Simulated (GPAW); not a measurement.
# Mo L₃ ELNES/XANES of Mo on a W site in WS2 monolayer from DFT, part 3 of 3

Aim: near-edge spectra at the defect, next to it and farther off in Mo on a W site in WS2 monolayer.

GPAW 26.7.0; X-ray absorption from dipole matrix elements to empty bands, plane-wave PAW PBE.

So far. Step 5 (Spectrum with XCH, Mo atom 1): Main maxima below 20 eV (height): 0.6 eV (6.38) and 9.4 eV (0.84). At an L edge the dipole rule selects empty d (and weakly s) states on the absorber, and the strong line at the onset measures the empty part of its d band.

### Step 7. Spectrum with XCH, S atom 12

The holes are 8.4 Å apart. The excited electron is kept in the cell, where it fills the lowest empty states and screens the hole. After the field has converged, empty bands are computed with the density fixed and the dipole matrix elements are summed.

The absorber has 2 W at 2.41 Å and 1 Mo at 2.42 Å (pyramidal; 2.4 Å from the defect atom).

xas.py

```python
import numpy as np
from ase import Atoms
from ase.parallel import parprint, paropen
from gpaw import GPAW, PW, FermiDirac, Mixer, MixerDif, setup_paths
from gpaw.test import gen
setup_paths.insert(0, '.')
gen('S', name='fch1s', xcname='PBE', corehole=(1, 0, 1), write_xml=True)
from gpaw.mpi import world
world.barrier()

atoms = Atoms('MoW6S14',
    cell=[[-6.36, -5.50792157, 0],
     [1.59, -8.26188235, 0],
     [0, 0, 12.74]],
    scaled_positions=[[0, 0, 0.5],
     [0.2855063, 0.1429634, 0.5],
     [0.1429634, 0.5715302, 0.5],
     [0.5715302, 0.2855063, 0.5],
     [0.4284403, 0.7141959, 0.5],
     [0.8573638, 0.4284403, 0.5],
     [0.7141959, 0.8573638, 0.5],
     [0.7618595, 0.047631, 0.6232653],
     [0.047631, 0.1905095, 0.6232653],
     [0.904766, 0.6190628, 0.62333],
     [0.3333333, 0.3333333, 0.6233239],
     [0.1905095, 0.7618595, 0.6232653],
     [0.6190628, 0.4761712, 0.62333],
     [0.4761712, 0.904766, 0.62333],
     [0.7618595, 0.047631, 0.3767347],
     [0.047631, 0.1905095, 0.3767347],
     [0.904766, 0.6190628, 0.37667],
     [0.3333333, 0.3333333, 0.3766761],
     [0.1905095, 0.7618595, 0.3767347],
     [0.6190628, 0.4761712, 0.37667],
     [0.4761712, 0.904766, 0.37667]],
    pbc=True)
atoms.calc = calc = GPAW(legacy_gpaw=True, mode=PW(400), xc='PBE', setups={11: 'fch1s'},
    kpts={'size': (2, 2, 1), 'gamma': True}, occupations=FermiDirac(0.04),
    charge=-1, mixer=Mixer(0.05, 8, 50), maxiter=150,
    convergence={'density': 0.0001}, txt='scf.txt')
energy = atoms.get_potential_energy() + calc.get_reference_energy()
ef = calc.get_fermi_level()
out = dict(energy=energy, fermi=ef, forces=atoms.get_forces().tolist())
parprint(f'all-electron energy {energy:.4f} eV, Fermi level {ef:.4f} eV')
ev = np.array([[calc.get_eigenvalues(k, s) for k in range(len(calc.get_ibz_k_points()))] for s in range(calc.get_number_of_spins())])
out['homo'], out['lumo'], out['counts'] = ev[ev < ef].max(), ev[ev > ef].min(), sorted(set((ev < ef).sum((0, 2)).tolist()))
out['filled'] = (ev[:, 0] < ef).sum(1).tolist()

from ase.units import Ha
from gpaw.xas import dipole_matrix_elements
nb = int(calc.get_number_of_electrons() / 2) + 253
top, nb = nb, nb + 8 + nb // 12
nscf = calc.fixed_density(kpts={'size': (2, 2, 1), 'gamma': True}, nbands=nb,
    convergence={'bands': top, 'eigenstates': 1e-5}, maxiter=60, txt='nscf.txt')
cell = atoms.cell.array
ops = [cell.T @ U.T @ np.linalg.inv(cell.T) for U in nscf.wfs.kd.symmetry.op_scc]
filled = [91]  # bands filled in the ground state, by spin
E = np.arange(-6, 28, 0.1)
fwhm = np.interp(E, [4, 25], [0.9, 3.5])
Y, X, zero, highest = 0, 0, 1e9, 1e9
for spin in range(nscf.get_number_of_spins()):
    wfs = nscf.wfs
    A = dipole_matrix_elements(wfs.setups[11])
    eps = np.zeros((wfs.kd.nibzkpts, nb))
    d = np.zeros((3, A.shape[1], wfs.kd.nibzkpts, nb), complex)
    for kpt in wfs.kpt_u:
        if kpt.s == spin and 11 in kpt.P_ani:
            eps[kpt.k] = kpt.eps_n * Ha
            d[:, :, kpt.k] = (kpt.weight * wfs.nspins / 2) ** 0.5 * np.inner(A, kpt.P_ani[11])
    world.sum(eps)
    world.sum(d)
    T = np.einsum('amkn,bmkn->abkn', d, d.conj()).real
    T = sum(np.einsum('ai,ijkn,bj->abkn', R, T, R) for R in ops) / len(ops)
    empty = np.ones_like(eps, bool) & (np.arange(nb) >= filled[spin])
    zero, highest = min(zero, eps[empty].min()), min(highest, eps[:, top - 1].min())
    lines = [(eps, T, empty)] if spin == 0 else lines + [(eps, T, empty)]
for eps, T, empty in lines:
    f = np.einsum('aakn->akn', T).reshape(3, -1)
    x = eps.ravel() - zero
    w = np.interp(x, E, fwhm) / 2.35482
    g = np.exp(-0.5 * ((E[:, None] - x) / w) ** 2) / (w * (2 * np.pi) ** 0.5)
    Y = Y + (f * empty.ravel()) @ g.T
    X = X + (f * ~empty.ravel()) @ g.T
out.update(E=E.round(2).tolist(), xas=Y.tolist(), xes=X.tolist(), zero=zero, valid=highest - zero, nk=len(eps), nb=nb)
for i in range(0, len(E), 10):
    parprint(f'{E[i]:7.2f}', *(f'{v:10.3e}' for v in Y[:, i]))
import json
with paropen('out.json', 'w') as f:
    json.dump(out, f)
```

The run is started by

```sh
$ OMP_NUM_THREADS=1 mpirun -n 4 gpaw python xas.py
```

Numbers of over 12 decimals in the logs are rounded to 6 here.

The program printed:

```text
Input parameters:
  charge: -1
  convergence: {density: 0.0001}
  kpts: {gamma: True,
         size: (2, 2, 1)}
  maxiter: 150
  mixer: {backend: pulay,
          beta: 0.05,
          method: separate,
          nmaxold: 8,
          weight: 50}
  mode: {ecut: 400.0,
         name: pw}
  occupations: {fixmagmom: False,
                name: fermi-dirac,
                width: 0.04}
  setups: {11: fch1s}
  xc: PBE

[...]
*p    :     0.281008
*d    :     0.000000
--------------------------------

Diagonalizing with gridspacing h=0.050

state   all-electron     PAW
-------------------------------
3s:      -1.143740    -1.144551
3p:      -0.718992    -0.719674
*d:                   -0.150764
*f:                   -0.016520
-------------------------------
all-electron energy -2892442.0027 eV, Fermi level 2.7854 eV
[...]
26.00  8.092e-07  7.790e-07  9.936e-07
  27.00  3.953e-07  3.774e-07  5.051e-07
[key lines of the parts left out:]
Converged after 25 iterations.
Dipole moment: (9.352411, 26.394106, 0.073255) |e|*Ang
Free energy:   -165.398000
Fermi level: 2.78539
```

Wall time 4.8 min (4 MPI ranks of Arm Neoverse V2, shared host); peak memory 0.92 GiB.

The S K spectrum, S atom 12, excited-electron core hole (neutral cell) (energy from the bottom of the conduction band, which holds the excited electron; intensity scaled to a mean of 1 over the first 20 eV):

| E (eV) | isotropic | ε ∥ x | ε ∥ y | ε ∥ z |
| --- | --- | --- | --- | --- |
| -2.0 | 0.00 | 0.00 | 0.00 | 0.00 |
| -0.5 | 0.79 | 1.14 | 0.94 | 0.28 |
| 1.0 | 1.71 | 1.69 | 1.85 | 1.60 |
| 2.5 | 1.07 | 0.98 | 1.15 | 1.09 |
| 4.0 | 0.29 | 0.14 | 0.17 | 0.55 |
| 5.5 | 0.81 | 0.48 | 0.55 | 1.40 |
| 7.0 | 0.92 | 0.85 | 0.86 | 1.06 |
| 8.5 | 1.06 | 1.14 | 1.17 | 0.87 |
| 10.0 | 1.29 | 1.44 | 1.46 | 0.97 |
| 11.5 | 1.09 | 1.05 | 1.02 | 1.19 |
| 13.0 | 0.76 | 0.75 | 0.77 | 0.76 |
| 14.5 | 0.66 | 0.69 | 0.69 | 0.62 |
| 16.0 | 0.88 | 0.87 | 0.87 | 0.92 |
| 17.5 | 1.00 | 0.94 | 0.93 | 1.12 |
| 19.0 | 0.99 | 1.03 | 1.01 | 0.93 |
| 20.5 | 0.97 | 1.10 | 1.07 | 0.75 |

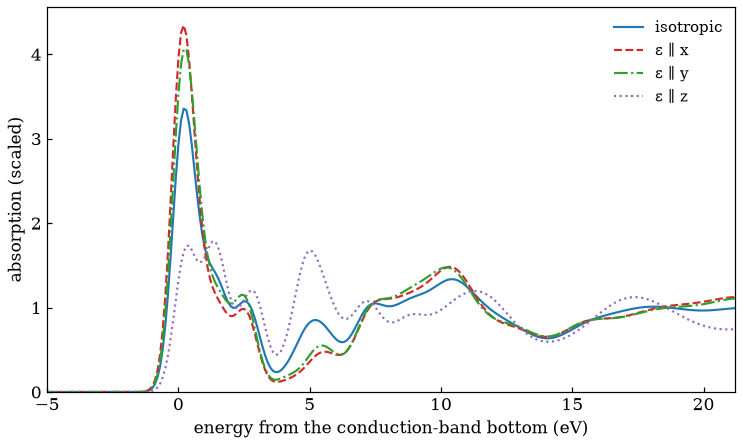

The S K edge, S atom 12, excited-electron core hole (neutral cell): main maxima at 0.2, 2.5 and 10.4 eV.

Main maxima below 20 eV (height): 0.2 eV (3.36), 2.5 eV (1.07), 5.2 eV (0.85) and 10.4 eV (1.34). A K edge sees empty p states; the first features are S p mixed into the empty d states of the Mo and W neighbours, and the broad ones above probably into the cations' higher empty bands.

The total-energy difference is 2484.23 eV. One term is added: -16.94 eV, since the hole is spin-paired here and a spin-polarised one costs that much less in the free atom (computed apart). The photon energy is then 2467.29 eV. The functional leaves an error of a few eV in such absolute values.

### Step 8. Spectrum with XCH, S atom 18

The holes are 8.4 Å apart. The excited electron is kept in the cell, where it fills the lowest empty states and screens the hole. After the field has converged, empty bands are computed with the density fixed and the dipole matrix elements are summed.

The absorber has 3 W at 2.42 Å (pyramidal; 5.1 Å from the defect atom).

Edit xas.py of step 7 so:

```diff
@@ -36,3 +36,3 @@
     pbc=True)
-atoms.calc = calc = GPAW(legacy_gpaw=True, mode=PW(400), xc='PBE', setups={11: 'fch1s'},
+atoms.calc = calc = GPAW(legacy_gpaw=True, mode=PW(400), xc='PBE', setups={17: 'fch1s'},
     kpts={'size': (2, 2, 1), 'gamma': True}, occupations=FermiDirac(0.04),
@@ -62,3 +62,3 @@
     wfs = nscf.wfs
-    A = dipole_matrix_elements(wfs.setups[11])
+    A = dipole_matrix_elements(wfs.setups[17])
     eps = np.zeros((wfs.kd.nibzkpts, nb))
@@ -66,5 +66,5 @@
     for kpt in wfs.kpt_u:
-        if kpt.s == spin and 11 in kpt.P_ani:
+        if kpt.s == spin and 17 in kpt.P_ani:
             eps[kpt.k] = kpt.eps_n * Ha
-            d[:, :, kpt.k] = (kpt.weight * wfs.nspins / 2) ** 0.5 * np.inner(A, kpt.P_ani[11])
+            d[:, :, kpt.k] = (kpt.weight * wfs.nspins / 2) ** 0.5 * np.inner(A, kpt.P_ani[17])
     world.sum(eps)
```

The program printed:

```text
Input parameters:
  charge: -1
  convergence: {density: 0.0001}
  kpts: {gamma: True,
         size: (2, 2, 1)}
  maxiter: 150
  mixer: {backend: pulay,
          beta: 0.05,
          method: separate,
          nmaxold: 8,
          weight: 50}
  mode: {ecut: 400.0,
         name: pw}
  occupations: {fixmagmom: False,
                name: fermi-dirac,
                width: 0.04}
  setups: {17: fch1s}
  xc: PBE

[...]
*p    :     0.281008
*d    :     0.000000
--------------------------------

Diagonalizing with gridspacing h=0.050

state   all-electron     PAW
-------------------------------
3s:      -1.143740    -1.144551
3p:      -0.718992    -0.719674
*d:                   -0.150764
*f:                   -0.016520
-------------------------------
all-electron energy -2892441.8322 eV, Fermi level 2.8496 eV
[...]
26.00  7.183e-07  7.722e-07  1.121e-06
  27.00  3.344e-07  3.747e-07  6.097e-07
[key lines of the parts left out:]
Converged after 25 iterations.
Dipole moment: (9.200145, 26.558537, -0.072132) |e|*Ang
Free energy:   -165.232409
Fermi level: 2.84962
```

Wall time 4.8 min (4 MPI ranks); peak memory 0.92 GiB.

The S K spectrum, S atom 18, excited-electron core hole (neutral cell) (energy from the bottom of the conduction band, which holds the excited electron; intensity scaled to a mean of 1 over the first 20 eV):

```
E (eV)  isotropic  ε ∥ x  ε ∥ z
  -2.0       0.00   0.00   0.00
  -0.5       0.84   1.07   0.40
   1.0       1.55   1.65   1.35
   2.5       1.19   1.14   1.29
   4.0       0.33   0.18   0.61
   5.5       0.85   0.53   1.49
   7.0       0.96   0.94   1.00
   8.5       1.10   1.19   0.90
  10.0       1.28   1.43   0.99
  11.5       1.03   0.97   1.15
  13.0       0.74   0.74   0.73
  14.5       0.67   0.70   0.62
  16.0       0.89   0.87   0.95
  17.5       0.99   0.92   1.12
  19.0       0.94   0.98   0.86
  20.5       0.95   1.06   0.71
```

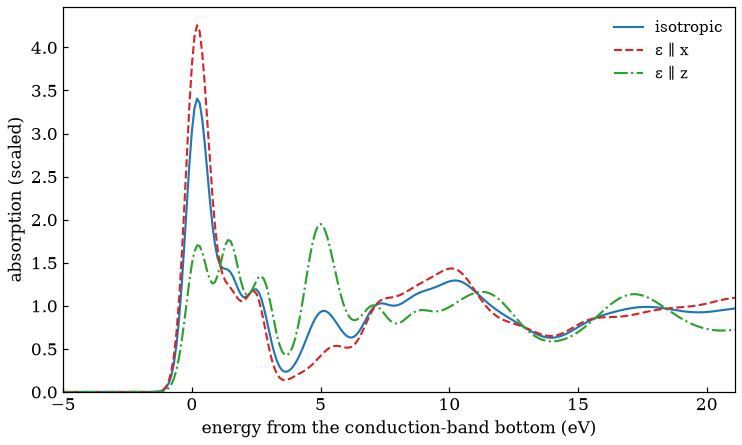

The S K edge, S atom 18, excited-electron core hole (neutral cell): main maxima at 0.2, 2.5 and 10.2 eV.

Main maxima below 20 eV (height): 0.2 eV (3.41), 2.5 eV (1.19), 5.1 eV (0.94) and 10.2 eV (1.29). A K edge sees empty p states; the first features are S p mixed into the empty d states of the W neighbours, and the broad ones above probably into the cations' higher empty bands.

The total-energy difference is 2484.40 eV. With the free-atom term of -16.94 eV for this edge, the photon energy is 2467.46 eV.

### Step 9. Site by site

```csv
atom,surroundings,onset shift (eV),energy of the highest intensity below 20 eV
12,2 W at 2.41 Å and 1 Mo at 2.42 Å (pyramidal; 2.4 Å from the defect atom),+0.00,0.2
18,3 W at 2.42 Å (pyramidal; 5.1 Å from the defect atom),+0.17,0.2
```

On one energy scale, from the first site's zero:

```csv
E (eV),atom 12,atom 18
-2.0,0.00,0.00
-1.0,0.04,0.01
0.0,2.94,2.31
1.0,1.71,1.86
2.0,1.01,1.17
3.0,0.77,0.93
4.0,0.29,0.26
5.0,0.82,0.87
6.0,0.63,0.71
7.0,0.92,0.88
8.0,1.02,1.00
9.0,1.13,1.15
10.0,1.29,1.26
11.0,1.24,1.21
12.0,0.95,0.95
13.0,0.76,0.77
14.0,0.64,0.63
15.0,0.74,0.72
16.0,0.88,0.88
17.0,0.97,0.96
18.0,1.01,0.99
19.0,0.99,0.95
20.0,0.96,0.93
21.0,0.99,0.96
```

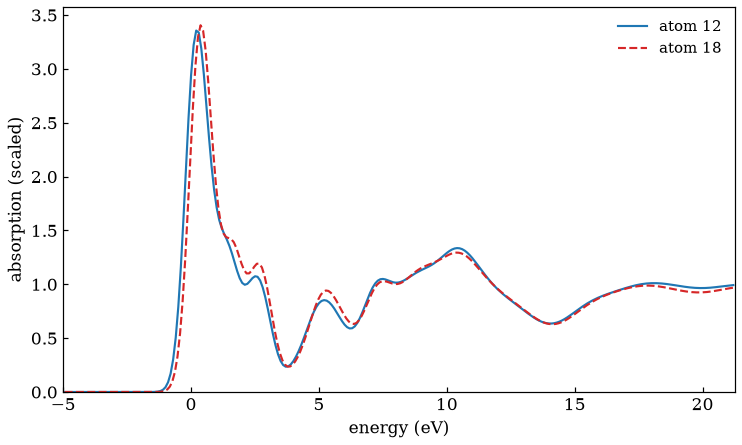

The sites' spectra.

### Step 10. Outcome

| Property | Result |
| --- | --- |
| absorber and edge | Mo L₃, atom 1 of the ground-state input (counted from 1) |
| surroundings | 6 S at 2.42 Å (trigonal prismatic; the defect atom itself) |
| highest intensity below 20 eV | 0.6 eV above the zero, height 6.38 |

What this shows: The Mo L₃ edge of atom 1, with 6 S at 2.42 Å (trigonal prismatic; the defect atom itself), has its highest intensity of the first 20 eV at 0.6 eV above the zero, 6.4 times the mean level of the first 20 eV (Gaussian full width 1.78 eV up to 4 eV, rising linearly to 3.5 eV at 25 eV). The S K spectra of the 2 sites differ in shape by up to 5 % r.m.s. after the best shift, and their zeros spread over 0.17 eV. At the Mo L₃ edge of atom 1 polarisation matters most near 1.4 eV, where the curves differ by 1.1 on this scale. Only the L₃ part is meant: spin–orbit coupling of the core level isn't computed and the L₂ copy isn't added. The script folds with a Gaussian, whereas the core hole's own line is a Lorentzian, so the onset is too steep and the first peak too high. Some eV above the zero the states pass the vacuum level, and features normal to the sheet may then be states of the box. In so small a cell the defects form an ordered array, and no site is far from one. The mesh is coarse (0.43 Å⁻¹ between points), so small maxima may be mesh ripples.

[Banner, clock and machine lines of the logs are left out without a mark of their own.]

[Logs are printed without paths, hosts, clocks, repeated set-up lines and the standing remarks that a program may print on its own settings, such as how far it seeks lower states.]

[Hosts, paths, dates, database ids (printed as entryN), source tags and the programs' standing remarks are cut or masked in the printed files.]

[Lists of maxima count a maximum above −3 eV only where it reaches 4 % of the highest in the window and stands out from its surroundings by 2 % of it (1.5 % where it reaches 55 %); shoulders and weaker maxima are passed over, and of the rest the first, up to two pre-edge ones and the few strongest are named.]
